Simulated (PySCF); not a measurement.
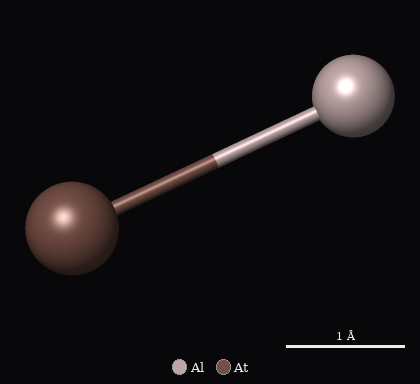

A diatomic species, drawn at its BP86/def2-SVP bond length. The species is neutral and a spin singlet. Program: PySCF 2.14.0; Al def2-SVP, At def2-SVP with ECP60; scalar-relativistic core potentials.

Give the equilibrium distance, the harmonic wavenumber and the dissociation energy to ground-configuration atoms with BP86/def2-SVP; CCSD(T)/def2-SVP; CCSD/def2-SVP; HF/def2-SVP; MN15/def2-SVP; PBE0/def2-SVP; TPSS/def2-SVP; r2SCAN/def2-SVP.

The species is AlAt.

| level | r_e (Å) | ω_e (cm⁻¹) | D_e (eV) |
| --- | --- | --- | --- |
| BP86/def2-SVP | 2.670 | 282 | 3.72 |
| CCSD(T)/def2-SVP | 2.648 | 295 | 3.43 |
| CCSD/def2-SVP | 2.650 | 294 | 3.34 |
| HF/def2-SVP | 2.669 | 284 | 2.58 |
| MN15/def2-SVP | 2.629 | 294 | 3.84 |
| PBE0/def2-SVP | 2.644 | 293 | 3.64 |
| TPSS/def2-SVP | 2.661 | 285 | 3.65 |
| r2SCAN/def2-SVP | 2.649 | 291 | 3.67 |
